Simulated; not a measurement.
# Si2Cl: a trial structure relaxed, part 2 of 2

Aim: relax Si2Cl from this start, anti-beta-cristobalite type (Fd-3m, No. 227), and see where it ends.

DFT PBE, scalar-relativistic, plane waves, PAW. Earlier steps stand in the parts before.

### 4 Full relaxation

Contents of input.yaml:

```yaml
crystal:
  lattice:
    - [0.0, 5.735814291, 5.735814291]
    - [5.735814291, 0.0, 5.735814291]
    - [5.735814291, 5.735814291, 0.0]
  atoms:
    - { symbol: Si, position: [0.125, 0.125, 0.125] }
    - { symbol: Si, position: [0.625, 0.125, 0.125] }
    - { symbol: Si, position: [0.125, 0.125, 0.625] }
    - { symbol: Si, position: [0.125, 0.625, 0.125] }
    - { symbol: Cl, position: [0.0, 0.0, 0.0] }
    - { symbol: Cl, position: [0.25, 0.25, 0.25] }
basis:
  ecutwfc: 420
kpoints:
  mp_grid: { grid: [6, 6, 6] }
hamiltonian:
  xc: pbe
scf:
  occupations: { method: gaussian, width: 0.1 }
output:
  forces: true
  stress: true
  eigenvalues: true
  write_density: true
  write_potential: true
  elf: true
  volumetric_format: npy
relax:
  adjacent_minimum: "off"
  f_tol: 0.01
  max_steps: 80
  cell: { stress_tol: 0.05 }
```

Run with:

```
$ dft run input.yaml --threads 1 --pin off --max-ram 2560MiB --backend cpu --events-out ev --progress --plain --runs-dir out
```

Output, cut to the lines that bear on the results:

```text
Warning: RAYON_NUM_THREADS=1 ignored (pool sized by the plan → 1); use --threads N
[...]
Pseudopotentials: kind: paw
Pseudopotential: Si, paw, valence charge 4, recommended cutoff 420 eV (normal), Si.paw
Pseudopotential: Cl, paw, valence charge 7, recommended cutoff 420 eV (normal), Cl.paw
Functional definition: PBE
[...]
Crystal: 6 atoms, lattice volume = 377.412 Å³
Basis set: ecut = 420 eV, 7391 PW (Γ), exchange–correlation on 120×120×120 points (8 copies of the dense FFT grid, shifted against one another)
Bands: 21, of which v1, the nominal top of the filled ones, is band 15 counted from 1 (14 counted from 0)
Symmetry: 48 space group operations
Space group: Fd-3m (ITA 227), of the structure as read, at distance tolerance 7.2e-5 Å
k-points: 16 of 216
[...]
SCF iter   1: F=—  HF=-4691.439724 eV  |F-HF|=—  |Δ(HF+E_count)|=         —  Δρ=2.80e-3  dr2=7.03e-2  ethr=1.77e-3  ⟨swp⟩=6.8  Hψ=1907  notcnv=0
[...]
WARN: The input density's exchange-correlation potential varies sharply where the density is thin. Do not read a vacuum level from v_tot or v_xc, or from such a field of the output density. On a cell that repeats whose density bears no net charge and no dipole along the vacuum's axis use [...]
--- Stress (GPa, compression-positive) ---
        0.001687       0.000000       0.000000
        0.000000       0.001687      -0.000000
        0.000000      -0.000000       0.001687
  P = ⅓ Tr σ = 0.0017 GPa (0.017 kbar)
--- Band table (eV; the first three rows and the last of 16) ---
[... band rows left out ...]
[...]
--- Relaxed structure (3 steps of the walk, 3 accepted, 1 SCFs on fresh bases) ---
  F+E_penalty+E_count = -4691.46212893 eV   max|allowed force component| = 1.103e-16 eV/Å   (the final SCF, on the basis selected at the relaxed cell)
  cell:  # Å, volume = 381.8240 Å³
    - [-3.8215290246716928e-34, 5.7580805781316124, 5.7580805781316124]
    - [5.7580805781316124, 6.878752244409046e-34, 5.7580805781316124]
    - [5.7580805781316124, 5.7580805781316124, 5.095372032895589e-34]
  atoms:
    - { symbol: Si, position: [0.125, 0.125, 0.125] }
    - { symbol: Si, position: [0.6250000000000001, 0.125, 0.12499999999999994] }
    - { symbol: Si, position: [0.125, 0.125, 0.6250000000000001] }
    - { symbol: Si, position: [0.125, 0.6250000000000001, 0.12499999999999994] }
    - { symbol: Cl, position: [2.6006354693829097e-35, -1.6446159300636676e-35, -5.152449818998753e-35] }
    - { symbol: Cl, position: [0.25, 0.25, 0.25] }
```

It took 31 s on 1 thread of Arm Neoverse V2, shared host; peak memory 0.58 GiB.

The steps of the relaxation:

```
step  E - E(step 1) (eV/cell)  largest force component (eV/Å)  pressure (GPa)  volume (Å³)
   1                   0.0000                          0.0000            0.13       377.41
   2                  -0.0012                          0.0000            0.06       379.54
   3                  -0.0016                          0.0000            0.00       381.82
   4                  -0.0017                          0.0000            0.00       381.82
```

Step 1 is the start. Step 4 repeats the geometry before it on a plane-wave basis chosen anew for that cell, so its energy need not be comparable with the rows above.

Lengths and angles in the start's conventional setting:

|  | before | after | change |
| --- | --- | --- | --- |
| a (Å) | 11.472 | 11.516 | +0.4 % |
| b (Å) | 11.472 | 11.516 | +0.4 % |
| c (Å) | 11.472 | 11.516 | +0.4 % |
| volume (Å³/atom) | 62.90 | 63.64 | +1.2 % |
| shortest distance (Å) | 2.484 | 2.493 | +0.4 % |
| space group (0.01 Å) | Fd-3m | Fd-3m | same |

Forces and stress were held to the start's 48 operations: a distortion of lower symmetry was not tested.

Axes a, b and c in the maps are those of this run's conventional cell (a, b, c = 11.516, 11.516, 11.516 Å).

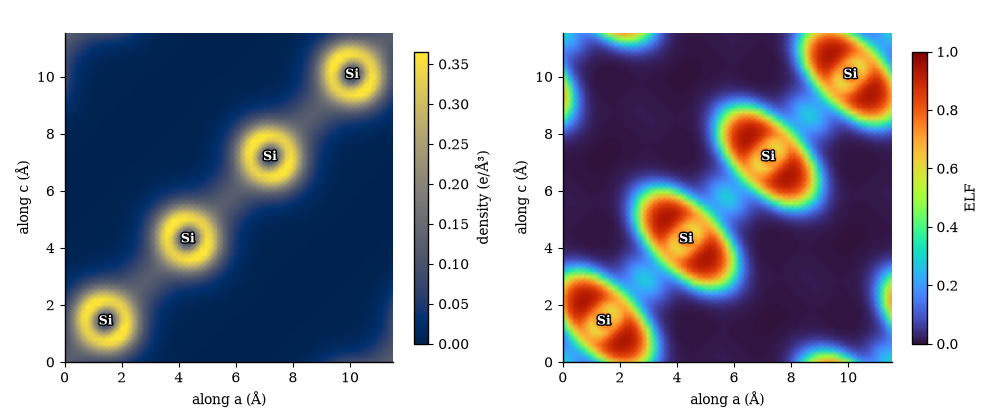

Density (left) and ELF (right) in a lattice plane of the grid's cell (edges 11.52 and 11.52 Å, at 0.125 of the third edge), which holds Si. Only atoms in the plane are labelled. Both are smooth fields of the valence electrons: close to the nuclei they are not physical.

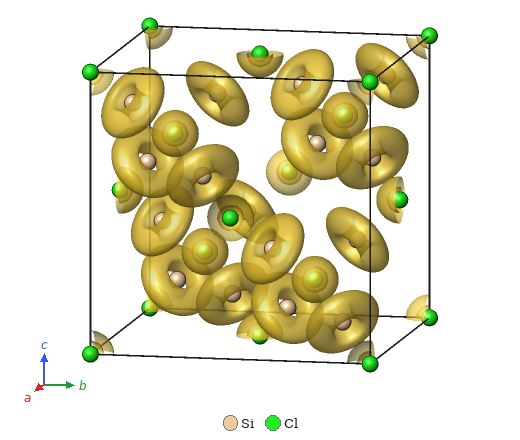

Surface of ELF = 0.81, drawn in one cell.

The highest ELF values outside the cores: 0.94 beside Si, off the lines to its neighbours, 1.0 Å from Si; 0.87 in the shell around Cl, 0.7 Å from Cl.

### 5 Results

This closing draws on all 2 parts. Changes of volume or cell count from the first structure of part 1.

Formation energies count from the elements, computed with the same settings in runs not shown here.

```
                          quantity                                                                         value
               cell (conventional)  a = 11.516 Å, b = 11.516 Å, c = 11.516 Å, α = 90.00°, β = 90.00°, γ = 90.00°
                       space group                                                               Fd-3m (No. 227)
                            volume                                                                 63.64 Å³/atom
                   gap on the mesh                                                                  none (metal)
formation energy from the elements                                                                +1.781 eV/atom
```

In words: The space group stayed Fd-3m, and from the first guess the volume went from 25.00 to 63.64 Å³/atom. The formation energy of +1.78 eV/atom is positive, so the elements lie lower than this structure; another structure of the compound can lie lower. Spin polarisation is off in the runs that give these values; a magnetic solution could lie lower.
